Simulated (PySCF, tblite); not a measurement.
# C₃H₆N₄, a cluster of ions as drawn: infrared bands, interaction energy, NMR shifts, core binding energies and electronic excitations, part 3 of 4

tblite 0.8.0 and PySCF 2.14.0. Atoms count from 0, parts from 1. The steps go on from the part before.

## (7) Ultraviolet spectrum: B3LYP/def2-SVPD

Job settings and geometry (Å):

```
{"job": {"kind": "uv", "xc": "B3LYP", "basis": "def2-SVPD", "nstates": 6, "ntriplets": 2, "ip": false}, "charge": 0, "multiplicity": 1, "parts": [{"atoms": "0-7", "charge": 1, "multiplicity": 1}, {"atoms": "8-12", "charge": -1, "multiplicity": 1}]}
C     -0.600850     0.367576    -0.731157
N      0.627757     0.030776    -0.019759
H     -1.136661    -0.553039    -0.956977
H     -0.430152     0.910044    -1.666984
H     -1.224117     0.982273    -0.083333
H      1.227670    -0.545241    -0.602162
H      1.141812     0.872662     0.219398
H      0.297609    -0.820450     1.403134
N      0.091568    -1.337640     2.268691
C     -0.867841    -1.768226     2.819887
N     -1.723497    -2.111775     3.614412
C     -2.488970    -3.098387     3.934996
N     -3.212776    -3.921163     4.280890
```

Method: TDDFT B3LYP/def2-SVPD, vertical, gas phase, core orbitals frozen in the response.

Standard output:

```text
coarse grid: 11232 points
cycle   1  E = -336.5059573191  dE =  1.052e+00  |g| = 6.771e-01  |ddm| = 5.353e+00
cycle   2  E = -336.0811017578  dE =  4.249e-01  |g| = 1.512e+00  |ddm| = 2.561e+00
cycle   3  E = -336.6024414684  dE = -5.213e-01  |g| = 2.365e-01  |ddm| = 1.801e+00
cycle   4  E = -336.6139137473  dE = -1.147e-02  |g| = 7.672e-02  |ddm| = 3.559e-01
cycle   5  E = -336.6149303811  dE = -1.017e-03  |g| = 3.215e-02  |ddm| = 1.233e-01
cycle   6  E = -336.6151447846  dE = -2.144e-04  |g| = 1.342e-02  |ddm| = 5.541e-02
cycle   7  E = -336.6151880145  dE = -4.323e-05  |g| = 2.581e-03  |ddm| = 1.780e-02
cycle   8  E = -336.6151894081  dE = -1.394e-06  |g| = 5.889e-04  |ddm| = 3.675e-03
final grid: 109824 points
cycle   9  E = -336.6606166380  dE = -3.147e-05  |g| = 5.470e-03  |ddm| = 6.786e-02
cycle  10  E = -336.6606116769  dE =  4.961e-06  |g| = 7.170e-03  |ddm| = 1.466e-02
cycle  11  E = -336.6606235869  dE = -1.191e-05  |g| = 1.078e-03  |ddm| = 7.703e-03
cycle  12  E = -336.6606238206  dE = -2.337e-07  |g| = 3.862e-04  |ddm| = 1.516e-03
cycle  13  E = -336.6606238505  dE = -2.985e-08  |g| = 1.284e-04  |ddm| = 5.122e-04
cycle  14  E = -336.6606238538  dE = -3.363e-09  |g| = 4.572e-05  |ddm| = 1.686e-04
cycle  15  E = -336.6606238541  dE = -3.052e-10  |g| = 2.636e-05  |ddm| = 7.891e-05
converged SCF energy = -336.6606238541

Static polarisability (au): isotropic 75.022, principal 49.366 53.772 121.928

Singlet excitations
state   eV       nm        f      main configurations
  1   5.4897    225.8   0.00375   H-1->L 0.55, H->L 0.25, H-1->L+1 0.12
  2   5.7458    215.8   0.02937   H->L 0.43, H-1->L 0.19, H-1->L+2 0.18
  3   6.0048    206.5   0.00953   H->L+2 0.62, H-1->L+2 0.25
  4   6.2646    197.9   0.01080   H->L+1 0.67, H->L 0.13, H->L+2 0.09
  5   6.4913    191.0   0.01116   H-1->L+1 0.68, H-1->L 0.21
  6   6.8311    181.5   0.03674   H->L+3 0.37, H-2->L+1 0.21, H->L+4 0.17

Triplet excitations (Tamm-Dancoff, eV): 4.8113 5.1945

== part 1 alone, relaxed ==
coarse grid: 5872 points
cycle   1  E = -96.1282075304  dE =  2.731e-01  |g| = 2.014e-01  |ddm| = 3.163e+00
cycle   2  E = -96.1336901223  dE = -5.483e-03  |g| = 1.819e-01  |ddm| = 5.182e-01
cycle   3  E = -96.1411206347  dE = -7.431e-03  |g| = 4.526e-02  |ddm| = 1.907e-01
cycle   4  E = -96.1415090172  dE = -3.884e-04  |g| = 7.419e-03  |ddm| = 4.257e-02
cycle   5  E = -96.1415193983  dE = -1.038e-05  |g| = 3.334e-03  |ddm| = 1.060e-02
cycle   6  E = -96.1415220855  dE = -2.687e-06  |g| = 2.002e-04  |ddm| = 3.563e-03
final grid: 54432 points
cycle   7  E = -96.1521737271  dE = -2.136e-05  |g| = 5.105e-03  |ddm| = 3.985e-02
cycle   8  E = -96.1521714034  dE =  2.324e-06  |g| = 6.104e-03  |ddm| = 1.040e-02
cycle   9  E = -96.1521798905  dE = -8.487e-06  |g| = 3.715e-04  |ddm| = 5.290e-03
cycle  10  E = -96.1521799169  dE = -2.639e-08  |g| = 1.340e-04  |ddm| = 4.220e-04
cycle  11  E = -96.1521799207  dE = -3.777e-09  |g| = 1.710e-05  |ddm| = 1.261e-04
cycle  12  E = -96.1521799207  dE = -6.395e-11  |g| = 7.031e-07  |ddm| = 2.638e-05
converged SCF energy = -96.1521799207

Static polarisability (au): isotropic 20.016, principal 19.126 19.129 21.792

Singlet excitations
state   eV       nm        f      main configurations
  1  10.1640    122.0   0.00264   H->L 1.00
  2  10.1690    121.9   0.00264   H-1->L 1.00
  3  11.9921    103.4   0.00003   H->L+2 0.38, H-1->L+1 0.32, H->L+1 0.17
  4  12.0404    103.0   0.00266   H-1->L+1 0.33, H->L+2 0.33, H->L+1 0.16
  5  12.0412    103.0   0.00294   H-1->L+2 0.34, H->L+1 0.31, H-1->L+1 0.18
  6  12.1702    101.9   0.08752   H->L+3 0.88

Triplet excitations (Tamm-Dancoff, eV): 9.9351 9.9399

== part 2 alone, relaxed ==
coarse grid: 5360 points
cycle   1  E = -240.1883678948  dE =  8.439e-01  |g| = 6.787e-01  |ddm| = 3.616e+00
cycle   2  E = -239.7183133884  dE =  4.701e-01  |g| = 1.599e+00  |ddm| = 2.994e+00
cycle   3  E = -240.2819052841  dE = -5.636e-01  |g| = 2.456e-01  |ddm| = 1.974e+00
cycle   4  E = -240.2954772252  dE = -1.357e-02  |g| = 5.624e-02  |ddm| = 4.456e-01
cycle   5  E = -240.2960566631  dE = -5.794e-04  |g| = 1.682e-02  |ddm| = 9.284e-02
cycle   6  E = -240.2961275632  dE = -7.090e-05  |g| = 1.507e-03  |ddm| = 2.771e-02
cycle   7  E = -240.2961280700  dE = -5.068e-07  |g| = 2.523e-04  |ddm| = 2.082e-03
final grid: 55392 points
cycle   8  E = -240.3314409179  dE = -9.793e-06  |g| = 1.927e-03  |ddm| = 3.343e-02
cycle   9  E = -240.3314400712  dE =  8.467e-07  |g| = 2.815e-03  |ddm| = 8.190e-03
cycle  10  E = -240.3314416090  dE = -1.538e-06  |g| = 8.401e-04  |ddm| = 4.401e-03
cycle  11  E = -240.3314417536  dE = -1.446e-07  |g| = 2.339e-04  |ddm| = 1.103e-03
cycle  12  E = -240.3314417649  dE = -1.126e-08  |g| = 5.104e-05  |ddm| = 2.547e-04
cycle  13  E = -240.3314417652  dE = -3.598e-10  |g| = 3.356e-05  |ddm| = 8.506e-05
cycle  14  E = -240.3314417655  dE = -2.513e-10  |g| = 5.350e-06  |ddm| = 3.967e-05
converged SCF energy = -240.3314417655

Static polarisability (au): isotropic 49.449, principal 30.321 34.058 83.967

Singlet excitations
state   eV       nm        f      main configurations
  1   5.1077    242.7   0.00260   H->L 0.99
  2   5.7869    214.2   0.00182   H-1->L 0.99
  3   6.0488    205.0   0.00000   H->L+2 0.96
  4   6.4058    193.5   0.02569   H->L+1 0.58, H-1->L+2 0.39
  5   6.6682    185.9   0.00000   H-1->L+1 0.98
  6   6.9041    179.6   0.00000   H->L+3 0.97

Triplet excitations (Tamm-Dancoff, eV): 4.9875 5.4066
```

Run time: 52 s. Hardware: 1 thread of Arm Neoverse N1, shared host; peak memory 0.89 GiB.

The orbitals next to the gap, with their largest atomic shares:

```tsv
orbital	eV	atoms
HOMO−3	-9.50	N12 78 %, C11 17 %
HOMO−2	-8.47	N1 50 %, C0 12 %, H3 7 %
HOMO−1	-7.53	N12 29 %, N10 26 %, N8 19 %
HOMO	-7.34	N12 27 %, N10 22 %, N8 19 %
LUMO	-0.62	C9 30 %, N8 19 %, N10 11 %
LUMO+1	-0.36	C0 19 %, H5 12 %, H6 12 %
LUMO+2	0.05	C9 29 %, N8 25 %, N10 16 %
```

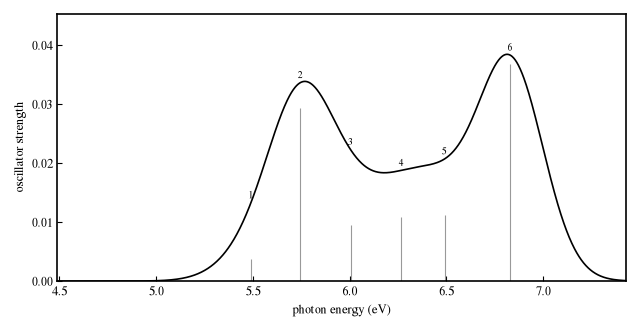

Absorption spectrum from the 6 singlet states computed; above the last one it falls off for lack of states. Lines are broadened to a width of 0.40 eV (Gaussian).

Ground-state properties from the same run:

```tsv
property	computed
dipole moment (D)	9.17
polarisability (Å³)	11.12
HOMO–LUMO gap (eV)	6.72
−ε(HOMO) (eV)	7.34
```

## (8) Counterpoise and decomposition: B97-D3(BJ)/def2-SVPD

Same as in step 7 but for these lines:

```diff
@@ -1,2 +1,2 @@
-{"job": {"kind": "uv", "xc": "B3LYP", "basis": "def2-SVPD", "nstates": 6, "ntriplets": 2, "ip": false}, "charge": 0, "multiplicity": 1, "parts": [{"atoms": "0-7", "charge": 1, "multiplicity": 1}, {"atoms": "8-12", "charge": -1, "multiplicity": 1}]}
+{"job": {"kind": "inter", "xc": "B97-D3(BJ)", "basis": "def2-SVPD"}, "charge": 0, "multiplicity": 1, "parts": [{"atoms": "0-7", "charge": 1, "multiplicity": 1}, {"atoms": "8-12", "charge": -1, "multiplicity": 1}]}
 C     -0.600850     0.367576    -0.731157
```

Level: B97-D3(BJ)/def2-SVPD interaction energy, counterpoise and uncorrected, gas phase.

Standard output:

```text
part 1, own basis, geometry of the cluster
coarse grid: 5872 points
cycle   1  E = -95.9554146979  dE =  1.863e-01  |g| = 2.454e-01  |ddm| = 3.056e+00
cycle   2  E = -95.8999326455  dE =  5.548e-02  |g| = 4.425e-01  |ddm| = 9.723e-01
cycle   3  E = -95.9749713621  dE = -7.504e-02  |g| = 1.451e-01  |ddm| = 5.962e-01
cycle   4  E = -95.9805320219  dE = -5.561e-03  |g| = 4.328e-02  |ddm| = 1.386e-01
cycle   5  E = -95.9809257311  dE = -3.937e-04  |g| = 6.416e-03  |ddm| = 3.710e-02
cycle   6  E = -95.9809369075  dE = -1.118e-05  |g| = 1.779e-03  |ddm| = 9.761e-03
cycle   7  E = -95.9809380700  dE = -1.163e-06  |g| = 2.248e-04  |ddm| = 2.345e-03
final grid: 54432 points
cycle   8  E = -95.9858660172  dE = -2.313e-05  |g| = 5.016e-03  |ddm| = 1.050e-01
cycle   9  E = -95.9858321198  dE =  3.390e-05  |g| = 1.215e-02  |ddm| = 1.296e-02
cycle  10  E = -95.9858713241  dE = -3.920e-05  |g| = 1.205e-03  |ddm| = 1.025e-02
cycle  11  E = -95.9858718353  dE = -5.113e-07  |g| = 1.852e-04  |ddm| = 1.281e-03
cycle  12  E = -95.9858718438  dE = -8.453e-09  |g| = 5.595e-05  |ddm| = 2.471e-04
cycle  13  E = -95.9858718454  dE = -1.632e-09  |g| = 1.175e-05  |ddm| = 9.253e-05
cycle  14  E = -95.9858718455  dE = -4.351e-11  |g| = 8.923e-07  |ddm| = 1.556e-05
converged SCF energy = -95.9858718455

part 2, own basis, geometry of the cluster
coarse grid: 5360 points
cycle   1  E = -240.0084116517  dE =  8.546e-01  |g| = 7.168e-01  |ddm| = 3.739e+00
cycle   2  E = -239.2579781686  dE =  7.504e-01  |g| = 1.903e+00  |ddm| = 4.417e+00
cycle   3  E = -240.0836732463  dE = -8.257e-01  |g| = 4.465e-01  |ddm| = 3.117e+00
cycle   4  E = -240.1307507874  dE = -4.708e-02  |g| = 8.963e-02  |ddm| = 8.157e-01
cycle   5  E = -240.1318542533  dE = -1.103e-03  |g| = 5.045e-02  |ddm| = 1.864e-01
cycle   6  E = -240.1321283432  dE = -2.741e-04  |g| = 3.773e-02  |ddm| = 9.652e-02
cycle   7  E = -240.1324828537  dE = -3.545e-04  |g| = 1.138e-03  |ddm| = 4.508e-02
cycle   8  E = -240.1324831464  dE = -2.927e-07  |g| = 3.009e-04  |ddm| = 2.207e-03
final grid: 55392 points
cycle   9  E = -240.1538543017  dE = -1.967e-05  |g| = 8.408e-03  |ddm| = 6.951e-02
cycle  10  E = -240.1538503758  dE =  3.926e-06  |g| = 9.600e-03  |ddm| = 4.890e-02
cycle  11  E = -240.1538716644  dE = -2.129e-05  |g| = 2.387e-03  |ddm| = 2.423e-02
cycle  12  E = -240.1538727740  dE = -1.110e-06  |g| = 9.169e-04  |ddm| = 3.026e-03
cycle  13  E = -240.1538729607  dE = -1.866e-07  |g| = 1.377e-04  |ddm| = 1.101e-03
cycle  14  E = -240.1538729642  dE = -3.484e-09  |g| = 4.870e-05  |ddm| = 2.023e-04
cycle  15  E = -240.1538729647  dE = -5.140e-10  |g| = 1.564e-05  |ddm| = 6.833e-05
converged SCF energy = -240.1538729647

part 1, own basis, relaxed alone
coarse grid: 5872 points
cycle   1  E = -96.0699072236  dE =  2.234e-01  |g| = 2.122e-01  |ddm| = 3.178e+00
cycle   2  E = -96.0709440760  dE = -1.037e-03  |g| = 2.174e-01  |ddm| = 6.782e-01
cycle   3  E = -96.0833865088  dE = -1.244e-02  |g| = 5.006e-02  |ddm| = 2.474e-01
cycle   4  E = -96.0839191255  dE = -5.326e-04  |g| = 9.185e-03  |ddm| = 5.243e-02
cycle   5  E = -96.0839318853  dE = -1.276e-05  |g| = 5.052e-03  |ddm| = 1.068e-02
cycle   6  E = -96.0839378310  dE = -5.946e-06  |g| = 1.983e-04  |ddm| = 4.590e-03
final grid: 54432 points
cycle   7  E = -96.0879351081  dE = -3.030e-05  |g| = 4.073e-03  |ddm| = 1.127e-01
cycle   8  E = -96.0879302432  dE =  4.865e-06  |g| = 6.244e-03  |ddm| = 7.925e-03
cycle   9  E = -96.0879384853  dE = -8.242e-06  |g| = 2.994e-04  |ddm| = 4.680e-03
cycle  10  E = -96.0879385010  dE = -1.568e-08  |g| = 1.294e-04  |ddm| = 3.719e-04
cycle  11  E = -96.0879385053  dE = -4.263e-09  |g| = 7.710e-06  |ddm| = 1.274e-04
cycle  12  E = -96.0879385053  dE = -1.458e-11  |g| = 1.748e-06  |ddm| = 1.422e-05
converged SCF energy = -96.0879385053

part 2, own basis, relaxed alone
coarse grid: 5360 points
cycle   1  E = -240.0232931818  dE =  8.002e-01  |g| = 7.087e-01  |ddm| = 3.646e+00
cycle   2  E = -239.2965678924  dE =  7.267e-01  |g| = 1.890e+00  |ddm| = 4.010e+00
cycle   3  E = -240.0954979155  dE = -7.989e-01  |g| = 4.395e-01  |ddm| = 2.859e+00
cycle   4  E = -240.1415295957  dE = -4.603e-02  |g| = 8.627e-02  |ddm| = 8.191e-01
cycle   5  E = -240.1429242122  dE = -1.395e-03  |g| = 2.860e-02  |ddm| = 1.588e-01
cycle   6  E = -240.1431270872  dE = -2.029e-04  |g| = 1.589e-03  |ddm| = 4.707e-02
cycle   7  E = -240.1431275891  dE = -5.019e-07  |g| = 8.038e-04  |ddm| = 3.148e-03
final grid: 55392 points
cycle   8  E = -240.1643987920  dE = -1.933e-05  |g| = 8.684e-03  |ddm| = 5.969e-02
cycle   9  E = -240.1643819151  dE =  1.688e-05  |g| = 1.223e-02  |ddm| = 4.536e-02
cycle  10  E = -240.1644103118  dE = -2.840e-05  |g| = 5.847e-03  |ddm| = 2.459e-02
cycle  11  E = -240.1644185440  dE = -8.232e-06  |g| = 8.731e-04  |ddm| = 7.581e-03
cycle  12  E = -240.1644187085  dE = -1.645e-07  |g| = 1.157e-04  |ddm| = 1.158e-03
cycle  13  E = -240.1644187115  dE = -2.951e-09  |g| = 2.947e-05  |ddm| = 1.849e-04
cycle  14  E = -240.1644187115  dE = -5.201e-11  |g| = 2.433e-05  |ddm| = 5.512e-05
converged SCF energy = -240.1644187115

cluster
final grid: 109824 points
cycle   1  E = -336.2690733359  dE = -1.280e-01  |g| = 7.288e-01  |ddm| = 4.128e+00
cycle   2  E = -334.9522298579  dE =  1.317e+00  |g| = 2.235e+00  |ddm| = 3.576e+00
cycle   3  E = -336.4130931669  dE = -1.461e+00  |g| = 2.525e-01  |ddm| = 2.426e+00
cycle   4  E = -336.4174315201  dE = -4.338e-03  |g| = 2.290e-01  |ddm| = 6.626e-01
cycle   5  E = -336.4278325851  dE = -1.040e-02  |g| = 9.930e-02  |ddm| = 3.534e-01
cycle   6  E = -336.4297592317  dE = -1.927e-03  |g| = 4.265e-02  |ddm| = 1.319e-01
cycle   7  E = -336.4301501093  dE = -3.909e-04  |g| = 3.905e-03  |ddm| = 5.115e-02
cycle   8  E = -336.4301535211  dE = -3.412e-06  |g| = 1.471e-03  |ddm| = 1.298e-02
cycle   9  E = -336.4301540042  dE = -4.831e-07  |g| = 6.101e-04  |ddm| = 2.457e-03
cycle  10  E = -336.4301540845  dE = -8.031e-08  |g| = 1.384e-04  |ddm| = 8.748e-04
cycle  11  E = -336.4301540881  dE = -3.603e-09  |g| = 6.677e-05  |ddm| = 2.131e-04
cycle  12  E = -336.4301540891  dE = -9.589e-10  |g| = 1.422e-05  |ddm| = 9.587e-05
converged SCF energy = -336.4301540891

part 1 in the basis of the cluster
final grid: 109824 points
cycle   1  E = -95.9863398632  dE = -4.911e-04  |g| = 9.158e-04  |ddm| = 8.648e-01
cycle   2  E = -95.9863398757  dE = -1.251e-08  |g| = 8.589e-04  |ddm| = 8.620e-03
cycle   3  E = -95.9863398993  dE = -2.362e-08  |g| = 8.207e-04  |ddm| = 1.393e-03
cycle   4  E = -95.9863400833  dE = -1.840e-07  |g| = 1.035e-04  |ddm| = 7.834e-04
cycle   5  E = -95.9863400859  dE = -2.611e-09  |g| = 2.730e-05  |ddm| = 1.324e-04
cycle   6  E = -95.9863400861  dE = -1.895e-10  |g| = 5.107e-06  |ddm| = 3.036e-05
converged SCF energy = -95.9863400861

part 2 in the basis of the cluster
final grid: 109824 points
cycle   1  E = -240.1572801728  dE = -3.408e-03  |g| = 8.175e-03  |ddm| = 3.913e+00
cycle   2  E = -240.1572546961  dE =  2.548e-05  |g| = 1.330e-02  |ddm| = 6.977e-02
cycle   3  E = -240.1572867047  dE = -3.201e-05  |g| = 7.235e-03  |ddm| = 5.371e-02
cycle   4  E = -240.1573002123  dE = -1.351e-05  |g| = 9.469e-04  |ddm| = 1.283e-02
cycle   5  E = -240.1573002720  dE = -5.967e-08  |g| = 8.941e-04  |ddm| = 3.426e-03
cycle   6  E = -240.1573004244  dE = -1.524e-07  |g| = 4.325e-04  |ddm| = 1.654e-03
cycle   7  E = -240.1573004669  dE = -4.255e-08  |g| = 5.570e-05  |ddm| = 5.971e-04
cycle   8  E = -240.1573004678  dE = -8.337e-10  |g| = 6.668e-06  |ddm| = 9.842e-05
converged SCF energy = -240.1573004678

Interaction energy (kcal/mol)
  counterpoise     -181.795
  uncorrected      -184.255
  dispersion part    -2.005
  deformation        70.371
  binding          -111.425

Decomposition of the uncorrected value (kcal/mol)
  electrostatic    -131.486
  Pauli             130.611
  orbital          -181.375
  dispersion         -2.005

Charge of each part in the cluster: 0.572 -0.572
```

It took 69 s on 1 thread of Arm Neoverse N1, shared host; peak memory 0.61 GiB.

Counterpoise interaction energy: -181.8 kcal/mol.

At this geometry H7 has moved to N8 of another part (1.03 Å), so this energy is mostly that of cutting a chemical bond between strained fragments, not an intermolecular interaction.

(Part 3 of 4 ends here.)
